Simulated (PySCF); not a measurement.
EPR calculation, with input and output: CH8GeOSi2

The run: EPR calculation of CH8GeOSi2, multiplicity 3, SMILES [SiH3]C[Si][O][GeH3]. Method and program: UKS B3LYP, IGLO-III on C O Si, def2-TZVP-core on Ge, pcH-1 on H, non-relativistic, mean-field spin-orbit, GIAO (PySCF 2.14.0).

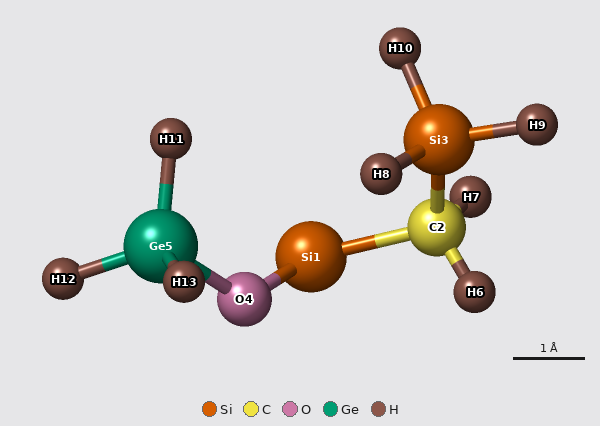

**Figure 1.** The structure as given in the input (ball-and-stick view, seen at a tilt; atoms are numbered from 1 in the order of the input). Sticks mark near contacts. Bond lengths as drawn: C–H 1.10 Å, C–Si 1.89 to 1.90 Å, Ge–H 1.54 Å, Ge–O 1.79 Å, H–Si 1.49 to 1.50 Å and O–Si 1.67 Å.

Input:
```
{"job": {"kind": "epr"}, "charge": 0, "multiplicity": 3}
Si    -0.467524    -1.515213    -0.793412
C      1.235769    -1.483825     0.055360
Si     1.830319     0.290260     0.294020
O     -1.679961    -0.683730    -0.008634
Ge    -2.362392     0.957088    -0.223988
H      1.182083    -2.028695     1.013417
H      1.938154    -2.024790    -0.600203
H      0.790626     1.093398     1.008604
H      3.086601     0.337909     1.109993
H      2.086558     0.916582    -1.037276
H     -1.419538     1.757587    -1.142232
H     -3.756668     0.797861    -0.852623
H     -2.454147     1.570760     1.181370
```

The first line tells a small driver script what to run in PySCF; the rest is the geometry in Å.

Hardware: 1 CPU thread, shared host.

Run as:
```bash
OMP_NUM_THREADS=1 python <driver script> task.json out
```

Output:
```
UKS, coarse grid
  cycle   1  E = -2774.03937754  |g| = 1.47e+00
  cycle   2  E = -2773.09111820  |g| = 1.80e+00
  cycle   3  E = -2774.00530124  |g| = 8.33e-01
  cycle   4  E = -2774.24888567  |g| = 2.01e-01
  cycle   5  E = -2774.25495937  |g| = 8.36e-02
  cycle   6  E = -2774.25741300  |g| = 2.58e-02
  cycle   7  E = -2774.25772932  |g| = 4.37e-03
  cycle   8  E = -2774.25774087  |g| = 1.27e-03
  cycle   9  E = -2774.25774024  |g| = 6.36e-04
UKS, final grid
  cycle   1  E = -2774.25774802  |g| = 8.91e-04
  cycle   2  E = -2774.25774708  |g| = 1.87e-03
  cycle   3  E = -2774.25774835  |g| = 1.22e-04
  cycle   4  E = -2774.25774836  |g| = 4.95e-05
  cycle   5  E = -2774.25774836  |g| = 3.03e-05
  cycle   6  E = -2774.25774836  |g| = 5.21e-06
E = -2774.25774836 Eh   <S^2> = 2.0026 (exact 2.0000)
g shifts (ppm)      1          2          3
  rmc          -158       -158       -158
  gc             20         25         52
  oz_so       -3854       -744        486
  total       -3992       -877        380
hyperfine (MHz)  atom isotope    a_iso     a_fc   dipolar eigenvalues
    0  29Si    -520.67    -522.16    -71.40     -3.78     75.17
    1   13C      56.03      56.04     -9.97     -8.22     18.19
    2  29Si     -29.82     -29.84     -4.23      1.69      2.54
    3   17O     -31.55     -31.57    -14.97      1.77     13.21
    4  73Ge     -13.35     -13.41     -0.92      0.38      0.54
    5    1H      31.29      31.29     -6.42     -0.62      7.04
    6    1H      -6.81      -6.81     -5.76     -2.57      8.33
    7    1H      -1.10      -1.10     -1.63     -0.95      2.58
    8    1H      18.55      18.55     -1.17     -0.62      1.79
    9    1H      -0.89      -0.89     -2.10     -0.79      2.89
   10    1H      -0.99      -0.99     -1.95     -1.19      3.14
   11    1H       0.04       0.04     -1.17     -1.01      2.18
   12    1H       5.77       5.77     -1.02     -0.90      1.92
zero-field splitting (cm-1)  D = -0.2416  E = -0.0447  (spin-spin -0.1651, spin-orbit -0.3934)
```

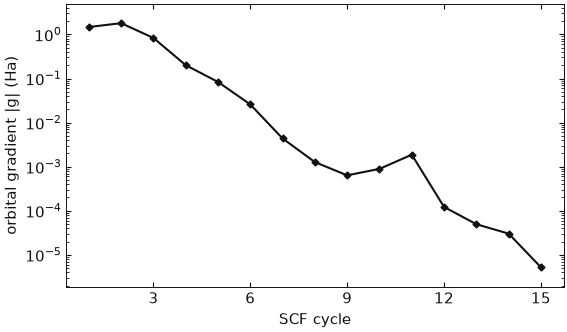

**Figure 2.** Convergence of the self-consistent field: orbital gradient |g| against the SCF cycle. All cycles printed in the log are drawn one after another.

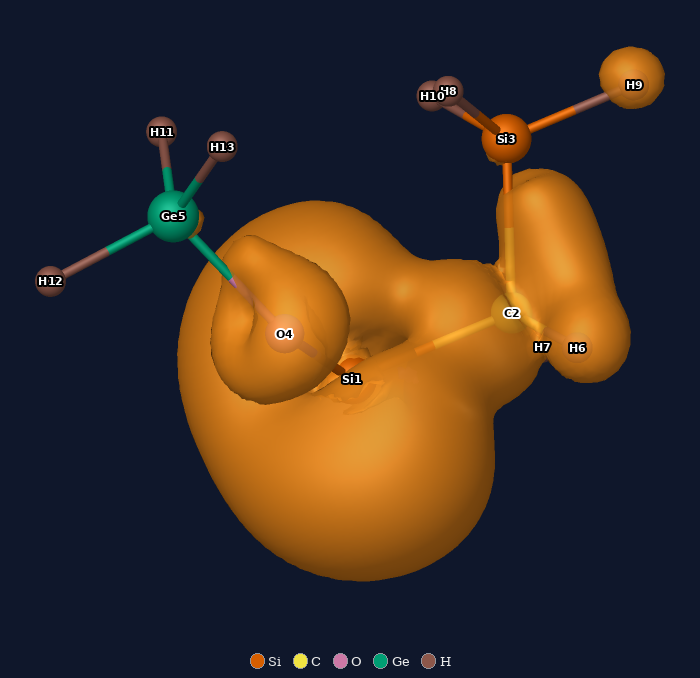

**Figure 3.** Isosurfaces of the spin density at +0.015 (orange) and −0.015 e/Å³ (purple), seen at a tilt. The unpaired spin (2 electrons) lies mostly on Si1 (about 1.5), C2 (about 0.2) and O4 (about 0.2), in electrons by Hirshfeld's partition.

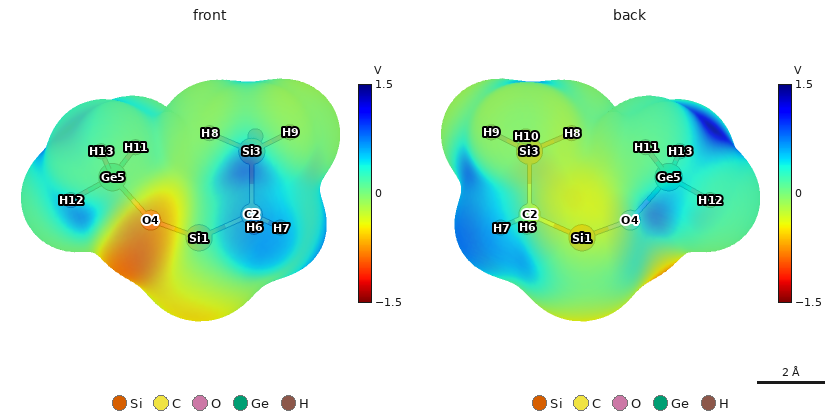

**Figure 4.** The molecular electrostatic potential painted on the density surface at 0.001 e/bohr³, seen at a tilt and from behind; red is negative and blue positive.

Summary:

| quantity | value |
| --- | --- |
| outcome | converged |
| total energy | −2774.257748 hartree |
| ⟨S²⟩ | 2.003 |
| isotropic g | 2.0008 |
| wall time | 5.9 min |
| peak memory | 1.4 GiB |

Hardware: one thread of Arm Neoverse V1. The machine was shared with other jobs.
